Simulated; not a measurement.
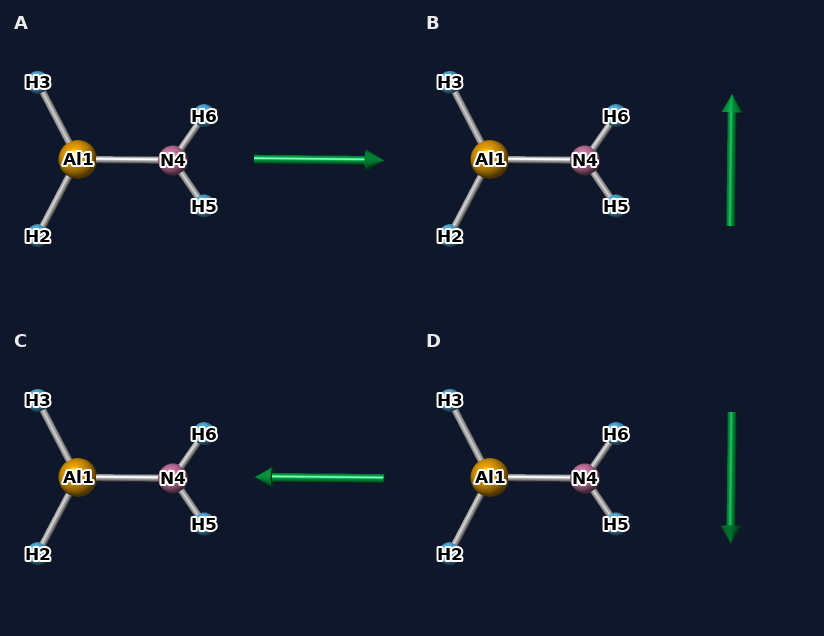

The same molecule four times, each with an arrow. The geometry was computed by an optimisation with PBE0-D4/def2-TZVP. Level of theory: RKS PBE0-D4/def2-TZVP.

**Which arrow points along the dipole moment, from the negative to the positive end?**

A. The dipole moment is 1.29 D; it points from the side of H2, H3 to the side of H5, H6 (the outermost atoms at the two ends).

Time and hardware: the PBE0-D4/def2-TZVP vibrational analysis behind this (6 atoms in its input) took 12 s of wall time on 4 threads of Intel Xeon Platinum 8375C. The host was shared with other jobs. The program was a development build.
